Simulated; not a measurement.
# Al(100) / 1 layer Cr(100) / Al(100): resistance against film thickness, part 3 of 3

Wanted: interface resistance and thickness dependence for Al(100) / 1 layer Cr(100) / Al(100).

unnamed code; plane-wave DFT, LDA, PAW files; ballistic transport by layer matching (Landauer), zero bias.

So far. Step 6 (With 9 layers, k-mesh 13×13×1, film layers 9): The conductance of the junction is 1.7e14 S/m², 18 % under the 2.0e14 S/m² of the last finished run, within the error estimates, leads' steps apart, of 18 and 23 %.

## (8) With 3 layers

This step: plane-wave DFT, LDA, PAW files; ballistic transport by layer matching (Landauer), zero bias; changed: scf.occupations.method = "gaussian", scf.occupations.width = 0.025, scf.mixing.algorithm = "broyden", scf.mixing.beta = 0.9, scf.mixing.ndim = 2, kpoints.mp_grid.shift = [0.5, 0.5, 0.5].

System of this step: Al(100) / 3 layers Cr(100) / Al(100). The cell holds 11 atoms: 8 Al and 3 Cr. Its edges and angles: a = 2.862 Å, b = 2.862 Å, c = 20.682 Å, α = 86.0°, β = 86.0°, γ = 90.0°. It derives from Al and Cr. Regions: lead, 8 atoms (8 Al); films, 3 atoms (3 Cr). The structure is stacked along c, and the current runs across the ab planes.

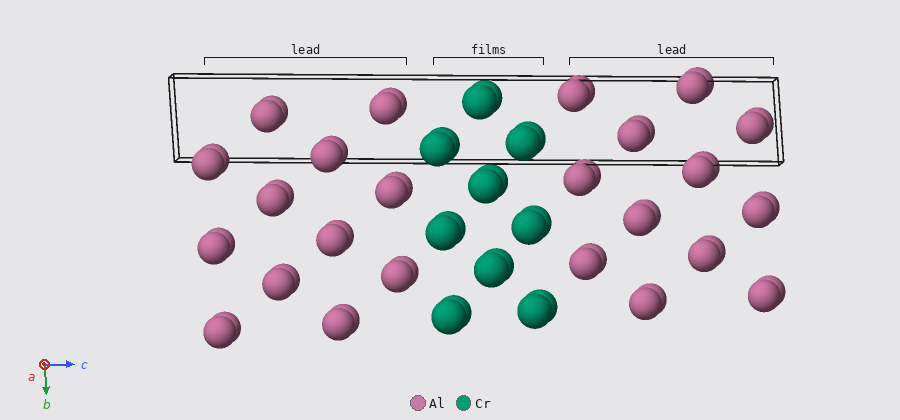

The cell of this step (aluminium pink, chromium teal). 2×3×1 cells are drawn.

Contents of input.yaml:

```yaml
crystal:
  lattice:
    - [2.862347037, 0.0, 0.0]
    - [0.0, 2.862347037, 0.0]
    - [1.4311735185, 1.4311735185, 20.5831210268]
  atoms:
    - { symbol: Al, position: [0.9754169327, 0.9754169327, 0.0491661347] }
    - { symbol: Al, position: [0.426250798, 0.426250798, 0.147498404] }
    - { symbol: Al, position: [0.8770846634, 0.8770846634, 0.2458306733] }
    - { symbol: Al, position: [0.3279185287, 0.3279185287, 0.3441629426] }
    - { symbol: Cr, position: [0.7855569743, 0.7855569743, 0.4288860515] }
    - { symbol: Cr, position: [0.25, 0.25, 0.5] }
    - { symbol: Cr, position: [0.7144430257, 0.7144430257, 0.5711139485] }
    - { symbol: Al, position: [0.1720814713, 0.1720814713, 0.6558370574] }
    - { symbol: Al, position: [0.6229153366, 0.6229153366, 0.7541693267] }
    - { symbol: Al, position: [0.073749202, 0.073749202, 0.852501596] }
    - { symbol: Al, position: [0.5245830673, 0.5245830673, 0.9508338653] }
kpoints:
  mp_grid: { grid: [13, 13, 2], shift: [0.5, 0.5, 0.5] }
hamiltonian:
  xc: lda
scf:
  occupations: { method: gaussian, width: 0.025 }
  mixing: { algorithm: broyden, beta: 0.9, ndim: 2 }
output:
  transmission:
    leads: [[0, 1]]
    kmesh: [26, 26]
    e_range: [-0.27, 0.27]
    de: 0.036
  write_potential: true
  write_density: true
  volumetric_format: npy
```

On the command line:

```sh
dft run input.yaml --threads 4 --pin off --max-ram 8192MiB --backend cpu --events-out ev --progress --plain --runs-dir out
```

Numbers of over 12 decimals in the logs are rounded to 6 here.

Log:

```text
[...]
Crystal: 11 atoms, lattice volume = 168.638 Å³
Basis set: ecut = 420 eV, 3289 PW (Γ)
Bands: 44, of which v1, the nominal top of the filled ones, is band 33 counted from 1 (32 counted from 0)
Symmetry: 4 space group operations
k-points: 91 of 338
[...]
SCF iter   1: F=—  HF=-14071.561997 eV  |F-HF|=—  |Δ(HF+E_count)|=         —  Δρ=1.36e-2  dr2=8.61e0  ethr=1.77e-3  ⟨swp⟩=6.6  Hψ=16437  notcnv=0  defer=4
[...]
SCF iter  17: F=-14071.460597 eV  HF=-14071.460597 eV  |F-HF|=8.53e-9  |Δ(HF+E_count)|=   9.63e-9  Δρ=2.79e-6  dr2=6.70e-9  ethr=1.52e-10  ⟨swp⟩=1.0  Hψ=8227  notcnv=0
SCF 1 converged in 17 iterations: F = -14071.460597 eV  dr2 = 6.70e-9
[...]
transmission: 479 of 4758 steps passed
transmission: 955 of 4758 steps passed
[...]
transmission: 4758 of 4758 steps passed
SCF converged after 17 iterations
Stability not checked: this state was not tested for a lower state beside it, because the mixer in use, unlike msr1, does not test its closes by its own steps (another_mixer; see scf.mixing.algorithm and scf.lower_state_search)
Free energy (F): -14071.460597 eV
[...]
Internal energy: -14071.458341 eV  (E = F + TS)
E sigma→0 (E₀):  -14071.459469 eV
Entropy (-TS):   -0.002256 eV (-0.205 meV/atom)
Fermi energy:    9.838562 eV
[...]
--- Band table (eV; the first three rows and the last of 91) ---
  k-point 0: bands = [... 29 lower, 9.7879, 10.0625, 10.2606, 10.4394, 10.7345, 11.3244, 11.3578, 11.4207, ... 7 higher]
  k-point 1: bands = [... 29 lower, 9.7879, 10.0524, 10.2606, 10.4588, 10.7339, 11.3244, 11.3578, 11.4445, ... 7 higher]
  k-point 2: bands = [... 29 lower, 9.5620, 10.2415, 10.4333, 10.4858, 10.6324, 11.0481, 11.3614, 11.6080, ... 7 higher]
  k-point 90: bands = [... 29 lower, 8.6890, 8.7424, 9.1875, 9.3035, 9.4091, 9.4096, 9.7579, 9.8946, ... 7 higher]
--- Transmission ---
  basis      : 69 plane waves across, 26 finite elements along
  points     : 183, standing for a mesh of 26 x 26
[...]
filled         : 13.5 meV over the level at which it is neutral
    channels       : 1.628698e0 a spin
[...]
slowest decay  : 0.0187 /Å at (0.5000, 0.4615)
  junction   : crystal 0 to crystal 0, 0.70 to 19.26 Å
    transmission   : 4.231972e-1 a spin
[...]
resistance     : 1.7661e-3 Ω µm² beyond half of each lead's own
```

The job ended after 81 s (4 threads of Arm Neoverse V2, shared host; peak memory 0.78 GiB).

Numbers from this step:

| Quantity | Value |
| --- | --- |
| free energy | -14071.4606 eV |
| energy at zero smearing | -14071.4595 eV |
| Fermi energy | 9.839 eV |
| step of the lead's potential | 30.9 meV |
| estimated errors of the lead's conductance | 0, 5.5, 0 % (band edges, k-mesh, distance from neutral) |
| lead conductance per cell | 1.632 G₀ |
| conductance of the junction | 4.14e14 S/m² |
| junction conductance per cell | 0.4380 G₀ |
| estimated errors of the junction's conductance | 0.3, 0, 12.6, 22.7, 1.8 % (energy step, band edges, k-mesh, leads' steps, distance from neutral) |
| area resistance that the stack adds (contact term taken off, spin by spin) | 1.766 fΩ m² |

Per spin. Table of transmission, zone mean by energy, zero at the Fermi level:

| energy (eV) | transmission, zone mean |
| --- | --- |
| -0.270 | 0.591 |
| -0.234 | 0.601 |
| -0.198 | 0.598 |
| -0.162 | 0.548 |
| -0.126 | 0.505 |
| -0.090 | 0.497 |
| -0.054 | 0.474 |
| -0.018 | 0.450 |
| 0.018 | 0.423 |
| 0.054 | 0.389 |
| 0.090 | 0.415 |
| 0.126 | 0.428 |
| 0.162 | 0.440 |
| 0.198 | 0.428 |
| 0.234 | 0.409 |
| 0.270 | 0.387 |

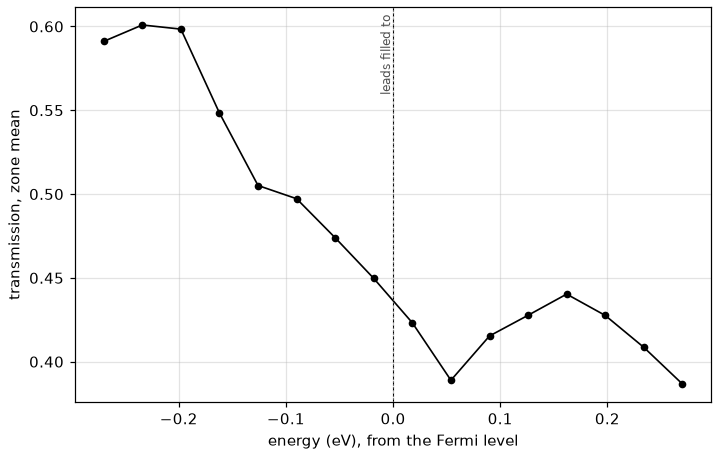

Transmission, zone mean, plotted against energy.

With the changed settings the conductance of the junction moves by -0.30 % from the earlier run's 4.2e14 S/m².

## (9) What came out

```json
{"area resistance, 1 layer": "0.498 fΩ m²", "area resistance, 3 layers": "1.76 fΩ m²", "area resistance, 5 layers": "3.18 fΩ m²", "area resistance, 7 layers": "4.27 fΩ m²", "area resistance, 9 layers": "5.35 fΩ m²"}
```

In words: The stack adds 0.50 fΩ m² with 1 layer and 5.4 fΩ m² with 9. From 3 to 9 layers it grows by 204 %; nothing scatters inside a perfect film, so this is no ohmic growth, and the error estimates, with the leads' steps, cover part of it. Atoms sit on ideal sites and aren't relaxed. The runs have no spin polarisation, although Cr can order magnetically, which would change the channels. A lead's potential steps by up to 31 meV from period to period, which the log calls too much, so longer leads could move the result. The program's error estimates for the conductances, leads' steps apart, run from 6.7 to 23 %. Cr(100) is compressed by 0.75 % in plane to fit Al(100).

[Logs are printed without paths, hosts, clocks, repeated set-up lines and the standing remarks that a program may print on its own settings, such as how far it seeks lower states.]

[Hosts, paths, dates, database ids (printed as entryN), source tags and the programs' standing remarks are cut or masked in the printed files.]
